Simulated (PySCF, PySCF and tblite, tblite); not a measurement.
# C₆H₁₀F₂: a path driven as ring inversion, and NMR exchange, part 2 of 4

PySCF and tblite. Atoms count from 0. Earlier steps stand in the parts before.

### Step 12. Saddle search, leg 5

Job settings and geometry (Å):

```
{"job": {"xc": "GFN2-xTB", "basis": "xTB", "kind": "saddle"}, "charge": 0, "multiplicity": 1}
F     -2.391608    -0.342117    -0.060871
C     -1.251273    -0.418551     0.728796
C     -0.693048     0.989384     0.863944
C     -0.004767     1.381410    -0.435935
C      1.277246     0.573350    -0.570494
C      1.055574    -0.940278    -0.466584
F      1.188533    -1.481662    -1.740033
C     -0.294627    -1.435006     0.087652
H     -1.613151    -0.787710     1.696573
H      0.015738     1.018105     1.692417
H     -1.518109     1.666010     1.089435
H     -0.673613     1.183387    -1.273922
H      0.234202     2.444755    -0.435824
H      1.753172     0.769693    -1.532613
H      1.970431     0.883607     0.213737
H      1.878663    -1.391962     0.101469
H     -0.830582    -1.874313    -0.757355
H     -0.102781    -2.238103     0.799610
```

The log of the run:

```text
step      E/eV     max force
  0    -746.33478   0.0434
  1    -746.33748   0.0726
  2    -746.33887   0.1189
  3    -746.33991   0.0318
  4    -746.34043   0.1108
  5    -746.34036   0.0264
  6    -746.34076   0.0211
  7    -746.34085   0.0538
  8    -746.34093   0.0050
  9    -746.34104   0.0162
 10    -746.34109   0.0063
 11    -746.34110   0.0014
lowest wavenumbers (cm-1): -111.1 27.6 246.5 330.5 351.7 413.9
```

Point group Cs; 1 imaginary mode, 111i cm⁻¹, carried by C7, F6, F0, H17. It was not shown to link both ends.

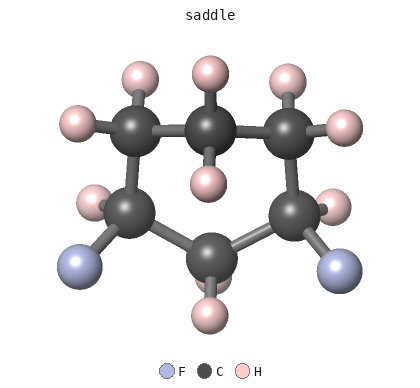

The saddle point.

### Step 13. Shieldings, start: PBE0/pcSseg-1

Job settings and geometry (Å):

```
{"job": {"kind": "nmr", "xc": "PBE0", "basis": "pcSseg-1", "pop": false}, "charge": 0, "multiplicity": 1}
F     -2.405943    -0.537059     1.183307
C     -1.070514    -0.275566     0.938360
C     -0.932489     1.105596     0.308691
C      0.533309     1.389526    -0.007032
C      1.103712     0.317462    -0.931291
C      0.948200    -1.057346    -0.291765
F      1.431601    -2.022857    -1.155436
C     -0.513227    -1.357411     0.020598
H     -0.577299    -0.307095     1.919554
H     -1.331384     1.857653     0.991017
H     -1.526213     1.132078    -0.607168
H      0.623257     2.367234    -0.481384
H      1.108074     1.412939     0.921770
H      0.571003     0.320399    -1.884316
H      2.158838     0.506920    -1.134041
H      1.562572    -1.136926     0.615564
H     -1.086049    -1.371559    -0.909136
H     -0.606207    -2.337672     0.491052
```

The log of the run:

```text
coarse grid: 14888 points
cycle   1  E = -433.6944961908  dE =  9.487e-01  |g| = 6.666e-01  |ddm| = 3.605e+00
cycle   2  E = -433.6477088429  dE =  4.679e-02  |g| = 9.041e-01  |ddm| = 1.207e+00
cycle   3  E = -433.7728236321  dE = -1.251e-01  |g| = 8.192e-02  |ddm| = 7.160e-01
cycle   4  E = -433.7739196061  dE = -1.096e-03  |g| = 3.891e-02  |ddm| = 8.486e-02
cycle   5  E = -433.7742588658  dE = -3.393e-04  |g| = 4.642e-03  |ddm| = 3.699e-02
cycle   6  E = -433.7742631624  dE = -4.297e-06  |g| = 1.480e-03  |ddm| = 5.867e-03
final grid: 144176 points
cycle   7  E = -433.8394936154  dE = -7.077e-05  |g| = 9.716e-03  |ddm| = 3.959e-02
cycle   8  E = -433.8394754855  dE =  1.813e-05  |g| = 1.393e-02  |ddm| = 1.868e-02
cycle   9  E = -433.8395150643  dE = -3.958e-05  |g| = 1.240e-03  |ddm| = 1.086e-02
cycle  10  E = -433.8395153080  dE = -2.437e-07  |g| = 3.624e-04  |ddm| = 1.307e-03
cycle  11  E = -433.8395153299  dE = -2.191e-08  |g| = 5.902e-05  |ddm| = 2.901e-04
cycle  12  E = -433.8395153306  dE = -7.184e-10  |g| = 1.528e-05  |ddm| = 6.071e-05
converged SCF energy = -433.8395153306

GIAO shielding tensors (ppm)
atom      isotropic    diamagn.    paramagn.     s11        s22        s33       span
  0 F      374.459     471.095     -96.636    348.855    375.546    398.975     50.120
  1 C       94.066     244.360    -150.294     56.634     76.673    148.891     92.258
  2 C      150.892     248.225     -97.333    141.657    152.147    158.872     17.215
  3 C      165.033     248.862     -83.829    155.867    167.141    172.091     16.223
  4 C      150.896     248.225     -97.329    141.642    152.168    158.877     17.235
  5 C       94.068     244.352    -150.284     56.626     76.679    148.899     92.274
  6 F      374.486     471.092     -96.606    348.910    375.525    399.023     50.113
  7 C      142.442     248.714    -106.272    123.531    144.481    159.314     35.784
  8 H       27.197      30.365      -3.168     24.053     28.159     29.380      5.327
  9 H       29.602      29.530       0.072     25.205     27.883     35.719     10.514
 10 H       30.373      30.652      -0.279     27.465     28.530     35.124      7.658
 11 H       29.908      29.431       0.477     24.594     27.792     37.336     12.742
 12 H       30.663      30.916      -0.253     26.568     28.608     36.813     10.246
 13 H       30.372      30.650      -0.279     27.462     28.531     35.123      7.661
 14 H       29.602      29.529       0.072     25.203     27.884     35.718     10.516
 15 H       27.195      30.363      -3.167     24.051     28.157     29.378      5.327
 16 H       30.029      30.447      -0.418     27.874     28.565     33.647      5.773
 17 H       28.990      29.341      -0.351     25.174     27.772     34.023      8.849
```

Wall time 14 s (1 thread of AMD EPYC 9R45, shared host); peak memory 0.85 GiB.

In short: HOMO -8.88 eV, LUMO 1.18 eV; dipole 2.23 D.

### Step 14. Shieldings, saddle of leg 1: PBE0/pcSseg-1

Job settings and geometry (Å):

```
{"job": {"kind": "nmr", "xc": "PBE0", "basis": "pcSseg-1", "pop": false}, "charge": 0, "multiplicity": 1}
F     -2.465560    -0.560828     1.019602
C     -1.128131    -0.209936     0.940054
C     -0.973574     1.057044     0.117280
C      0.508680     1.401045     0.097878
C      1.269115     0.388352    -0.753876
C      0.810556    -1.073194    -0.603073
F      0.438098    -1.513724    -1.869645
C     -0.355070    -1.393369     0.350150
H     -0.822117    -0.017892     1.977465
H     -1.561746     1.857167     0.568180
H     -1.341293     0.885336    -0.895595
H      0.665533     2.398985    -0.312491
H      0.890894     1.398330     1.121459
H      1.129301     0.643341    -1.806588
H      2.336261     0.459257    -0.540859
H      1.665577    -1.709414    -0.343618
H     -1.071463    -1.983387    -0.227361
H      0.004941    -2.027115     1.161040
```

The log of the run:

```text
coarse grid: 14888 points
cycle   1  E = -433.6772106800  dE =  9.269e-01  |g| = 6.791e-01  |ddm| = 3.621e+00
cycle   2  E = -433.6251187622  dE =  5.209e-02  |g| = 9.321e-01  |ddm| = 1.131e+00
cycle   3  E = -433.7585460855  dE = -1.334e-01  |g| = 7.935e-02  |ddm| = 6.656e-01
cycle   4  E = -433.7595617182  dE = -1.016e-03  |g| = 3.868e-02  |ddm| = 8.092e-02
cycle   5  E = -433.7598959208  dE = -3.342e-04  |g| = 4.673e-03  |ddm| = 3.476e-02
cycle   6  E = -433.7599001769  dE = -4.256e-06  |g| = 1.422e-03  |ddm| = 5.781e-03
final grid: 144176 points
cycle   7  E = -433.8235534279  dE = -5.730e-05  |g| = 9.700e-03  |ddm| = 3.409e-02
cycle   8  E = -433.8235358751  dE =  1.755e-05  |g| = 1.371e-02  |ddm| = 1.823e-02
cycle   9  E = -433.8235753720  dE = -3.950e-05  |g| = 1.246e-03  |ddm| = 1.036e-02
cycle  10  E = -433.8235756124  dE = -2.405e-07  |g| = 3.266e-04  |ddm| = 1.170e-03
cycle  11  E = -433.8235756294  dE = -1.694e-08  |g| = 5.306e-05  |ddm| = 2.648e-04
cycle  12  E = -433.8235756299  dE = -5.606e-10  |g| = 1.641e-05  |ddm| = 5.800e-05
converged SCF energy = -433.8235756299

GIAO shielding tensors (ppm)
atom      isotropic    diamagn.    paramagn.     s11        s22        s33       span
  0 F      356.618     471.615    -114.998    314.929    368.214    386.710     71.781
  1 C       93.377     243.181    -149.804     53.124     76.802    150.205     97.081
  2 C      154.365     248.551     -94.187    148.319    154.386    160.389     12.069
  3 C      163.835     248.296     -84.461    153.902    167.370    170.232     16.330
  4 C      152.702     246.574     -93.872    131.555    156.831    169.720     38.165
  5 C       96.442     241.165    -144.724     61.585     81.024    146.716     85.131
  6 F      326.813     474.061    -147.249    233.566    366.075    380.797    147.231
  7 C      145.144     246.750    -101.607    115.503    152.729    167.199     51.695
  8 H       26.958      30.058      -3.100     24.066     27.459     29.350      5.284
  9 H       29.621      29.619       0.002     25.177     27.795     35.891     10.715
 10 H       30.074      30.774      -0.699     27.595     28.469     34.159      6.565
 11 H       29.890      29.497       0.393     24.568     27.776     37.324     12.756
 12 H       30.672      31.004      -0.331     26.562     28.871     36.585     10.023
 13 H       29.791      29.828      -0.037     25.363     29.104     34.906      9.543
 14 H       29.451      29.313       0.138     24.738     28.171     35.443     10.705
 15 H       26.517      29.048      -2.530     24.293     24.975     30.284      5.991
 16 H       29.311      29.216       0.095     25.278     29.473     33.181      7.902
 17 H       28.895      29.240      -0.345     24.509     28.176     34.001      9.491
```

Run time: 18 s. Hardware: 1 thread of AMD EPYC 9R45, shared host; peak memory 0.77 GiB.

This run: HOMO -8.58 eV, LUMO 1.00 eV; dipole 2.81 D.

The fields below are evaluated on a grid from the run's orbitals.

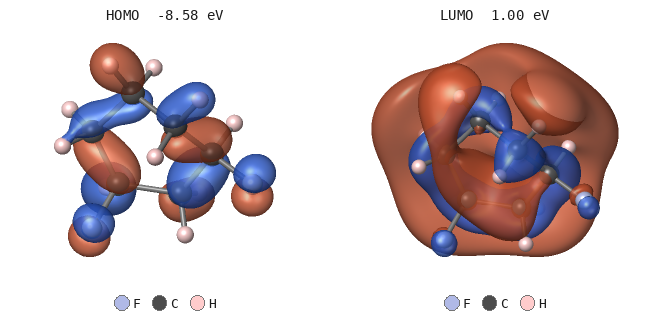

PBE0/pcSseg-1 orbitals near the gap, drawn at the value that encloses 70 % of each; the two colours are the two signs.

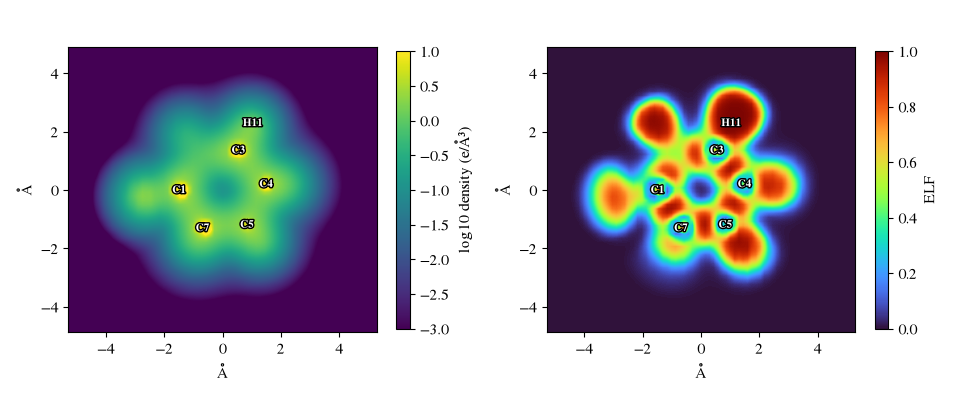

Density (left) and ELF (right) in a plane through or near 6 of the atoms.

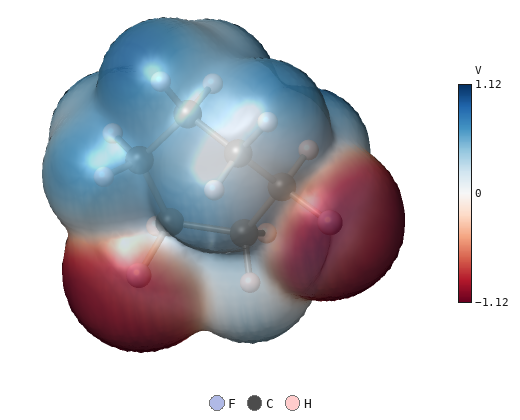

Electrostatic potential on the surface of density 0.002 e/bohr³; red is low, blue high. It runs from -1.12 V near F0 to 1.06 V near H15.

### Step 15. Shieldings, end: PBE0/pcSseg-1

Job settings and geometry (Å):

```
{"job": {"kind": "nmr", "xc": "PBE0", "basis": "pcSseg-1", "pop": false}, "charge": 0, "multiplicity": 1}
F     -2.157498    -0.490187    -0.468193
C     -1.276437    -0.455376     0.594209
C     -0.797016     0.978551     0.795845
C      0.087240     1.412538    -0.368883
C      1.307857     0.503776    -0.473475
C      0.877641    -0.941335    -0.703808
F      0.326894    -1.051391    -1.965097
C     -0.125347    -1.429644     0.341877
H     -1.860058    -0.795593     1.461685
H     -0.242826     1.031083     1.735055
H     -1.667461     1.632337     0.870423
H     -0.485903     1.347719    -1.295329
H      0.403508     2.447439    -0.231977
H      1.939751     0.818620    -1.305446
H      1.896509     0.549337     0.444855
H      1.750655    -1.609544    -0.713299
H     -0.540165    -2.383724     0.010378
H      0.405364    -1.585986     1.281397
```

The log of the run:

```text
coarse grid: 14888 points
cycle   1  E = -433.6911390894  dE =  9.498e-01  |g| = 6.766e-01  |ddm| = 3.614e+00
cycle   2  E = -433.6386103280  dE =  5.253e-02  |g| = 9.280e-01  |ddm| = 1.194e+00
cycle   3  E = -433.7740140919  dE = -1.354e-01  |g| = 7.697e-02  |ddm| = 7.162e-01
cycle   4  E = -433.7748990011  dE = -8.849e-04  |g| = 3.763e-02  |ddm| = 7.572e-02
cycle   5  E = -433.7752081609  dE = -3.092e-04  |g| = 5.399e-03  |ddm| = 3.480e-02
cycle   6  E = -433.7752138029  dE = -5.642e-06  |g| = 1.454e-03  |ddm| = 6.061e-03
final grid: 144176 points
cycle   7  E = -433.8382364658  dE = -5.786e-05  |g| = 1.020e-02  |ddm| = 3.349e-02
cycle   8  E = -433.8382179151  dE =  1.855e-05  |g| = 1.425e-02  |ddm| = 1.925e-02
cycle   9  E = -433.8382606491  dE = -4.273e-05  |g| = 1.126e-03  |ddm| = 1.073e-02
cycle  10  E = -433.8382608440  dE = -1.948e-07  |g| = 3.749e-04  |ddm| = 1.180e-03
cycle  11  E = -433.8382608666  dE = -2.266e-08  |g| = 4.973e-05  |ddm| = 3.101e-04
cycle  12  E = -433.8382608671  dE = -5.080e-10  |g| = 9.351e-06  |ddm| = 5.976e-05
converged SCF energy = -433.8382608671

GIAO shielding tensors (ppm)
atom      isotropic    diamagn.    paramagn.     s11        s22        s33       span
  0 F      380.346     474.868     -94.522    320.208    393.797    427.033    106.825
  1 C       97.671     240.548    -142.877     63.547     79.358    150.108     86.561
  2 C      152.157     248.161     -96.003    143.906    152.070    160.496     16.590
  3 C      169.552     246.331     -76.779    161.151    170.951    176.555     15.403
  4 C      152.156     248.151     -95.995    143.902    152.074    160.492     16.589
  5 C       97.676     240.539    -142.863     63.544     79.369    150.117     86.573
  6 F      380.287     474.861     -94.573    320.044    393.795    427.023    106.979
  7 C      147.452     249.234    -101.783    135.392    152.292    154.671     19.280
  8 H       26.688      28.897      -2.208     23.406     25.714     30.944      7.537
  9 H       30.481      30.587      -0.105     27.140     28.202     36.101      8.961
 10 H       29.523      29.189       0.334     25.333     27.243     35.993     10.660
 11 H       29.270      29.964      -0.693     26.929     27.036     33.846      6.916
 12 H       30.330      29.373       0.957     24.820     28.212     37.957     13.137
 13 H       29.524      29.211       0.313     25.335     27.245     35.992     10.657
 14 H       30.481      30.598      -0.117     27.135     28.206     36.102      8.968
 15 H       26.690      28.914      -2.225     23.406     25.718     30.945      7.538
 16 H       29.143      28.838       0.305     25.573     27.287     34.569      8.996
 17 H       30.429      30.536      -0.108     27.521     27.801     35.963      8.442
```

It took 13 s on 1 thread of AMD EPYC 9R45, shared host; peak memory 0.86 GiB.

Key values: HOMO -8.50 eV, LUMO 1.04 eV; dipole 3.33 D.

### Step 16. Single-point energy, minimum 1: PBE0/pcSseg-1

Job settings and geometry (Å):

```
{"job": {"kind": "sp", "xc": "PBE0", "basis": "pcSseg-1", "pop": false}, "charge": 0, "multiplicity": 1}
F     -2.463813    -0.749954     0.449972
C     -1.224033    -0.267150     0.824886
C     -0.954210     1.045680     0.094694
C      0.539385     1.346932     0.142032
C      1.308246     0.340203    -0.720370
C      0.637280    -1.036844    -0.742470
F     -0.208405    -1.112200    -1.835298
C     -0.153733    -1.327815     0.529155
H     -1.298892    -0.105735     1.908835
H     -1.532518     1.848628     0.552930
H     -1.280703     0.939785    -0.941071
H      0.729956     2.357988    -0.217992
H      0.880655     1.294034     1.178451
H      1.354531     0.692864    -1.752100
H      2.330582     0.237377    -0.355819
H      1.381076    -1.827098    -0.909771
H     -0.650772    -2.294457     0.431216
H      0.552680    -1.385114     1.357152
```

The log of the run:

```text
coarse grid: 14888 points
cycle   1  E = -433.6843218642  dE =  9.410e-01  |g| = 6.739e-01  |ddm| = 3.643e+00
cycle   2  E = -433.6349875087  dE =  4.933e-02  |g| = 9.182e-01  |ddm| = 1.135e+00
cycle   3  E = -433.7654419748  dE = -1.305e-01  |g| = 7.671e-02  |ddm| = 6.674e-01
cycle   4  E = -433.7663302163  dE = -8.882e-04  |g| = 3.831e-02  |ddm| = 7.648e-02
cycle   5  E = -433.7666530637  dE = -3.228e-04  |g| = 4.992e-03  |ddm| = 3.441e-02
cycle   6  E = -433.7666578740  dE = -4.810e-06  |g| = 1.404e-03  |ddm| = 5.914e-03
final grid: 144176 points
cycle   7  E = -433.8305092892  dE = -6.067e-05  |g| = 1.001e-02  |ddm| = 3.514e-02
cycle   8  E = -433.8304911120  dE =  1.818e-05  |g| = 1.399e-02  |ddm| = 1.889e-02
cycle   9  E = -433.8305330666  dE = -4.195e-05  |g| = 1.223e-03  |ddm| = 1.061e-02
cycle  10  E = -433.8305332950  dE = -2.285e-07  |g| = 3.598e-04  |ddm| = 1.208e-03
cycle  11  E = -433.8305333149  dE = -1.988e-08  |g| = 5.216e-05  |ddm| = 2.856e-04
cycle  12  E = -433.8305333155  dE = -5.475e-10  |g| = 1.383e-05  |ddm| = 6.698e-05
converged SCF energy = -433.8305333155
```

Wall time 6.5 s (1 thread of AMD EPYC 9R45, shared host); peak memory 0.64 GiB.

Key values: HOMO -8.52 eV, LUMO 1.01 eV; dipole 3.31 D.

**Single-point energy, saddle of leg 2: PBE0/pcSseg-1**

Job settings and geometry (Å):

```
{"job": {"kind": "sp", "xc": "PBE0", "basis": "pcSseg-1", "pop": false}, "charge": 0, "multiplicity": 1}
F     -2.419782    -0.673817     0.996560
C     -1.100557    -0.259292     0.939602
C     -0.997353     0.987652     0.072862
C      0.460764     1.431059     0.015179
C      1.371565     0.332490    -0.563087
C      0.655021    -1.000290    -0.770458
F     -0.102427    -0.935434    -1.929013
C     -0.236709    -1.408558     0.399567
H     -0.831275    -0.021402     1.977618
H     -1.617049     1.777354     0.500276
H     -1.374311     0.764271    -0.925309
H      0.536615     2.333759    -0.590520
H      0.787452     1.685078     1.025909
H      1.768236     0.640299    -1.531674
H      2.218451     0.156427     0.100558
H      1.389543    -1.793332    -0.966154
H     -0.903937    -2.202903     0.058389
H      0.395755    -1.813363     1.189696
```

The log of the run:

```text
coarse grid: 14888 points
cycle   1  E = -433.6849974095  dE =  9.341e-01  |g| = 6.719e-01  |ddm| = 3.659e+00
cycle   2  E = -433.6358564601  dE =  4.914e-02  |g| = 9.153e-01  |ddm| = 1.119e+00
cycle   3  E = -433.7651095924  dE = -1.293e-01  |g| = 7.770e-02  |ddm| = 6.575e-01
cycle   4  E = -433.7660417824  dE = -9.322e-04  |g| = 3.823e-02  |ddm| = 7.758e-02
cycle   5  E = -433.7663639893  dE = -3.222e-04  |g| = 4.840e-03  |ddm| = 3.374e-02
cycle   6  E = -433.7663684485  dE = -4.459e-06  |g| = 1.455e-03  |ddm| = 5.630e-03
final grid: 144176 points
cycle   7  E = -433.8299866246  dE = -5.867e-05  |g| = 9.649e-03  |ddm| = 3.450e-02
cycle   8  E = -433.8299701454  dE =  1.648e-05  |g| = 1.337e-02  |ddm| = 1.807e-02
cycle   9  E = -433.8300086936  dE = -3.855e-05  |g| = 1.227e-03  |ddm| = 1.027e-02
cycle  10  E = -433.8300089164  dE = -2.228e-07  |g| = 3.513e-04  |ddm| = 1.157e-03
cycle  11  E = -433.8300089355  dE = -1.905e-08  |g| = 5.174e-05  |ddm| = 2.695e-04
cycle  12  E = -433.8300089360  dE = -5.214e-10  |g| = 1.707e-05  |ddm| = 6.342e-05
converged SCF energy = -433.8300089360
```

Wall time 6.3 s (1 thread of AMD EPYC 9R45, shared host); peak memory 0.64 GiB.

Key values: HOMO -8.56 eV, LUMO 0.97 eV; dipole 2.99 D.

[end of part 2 of 4]
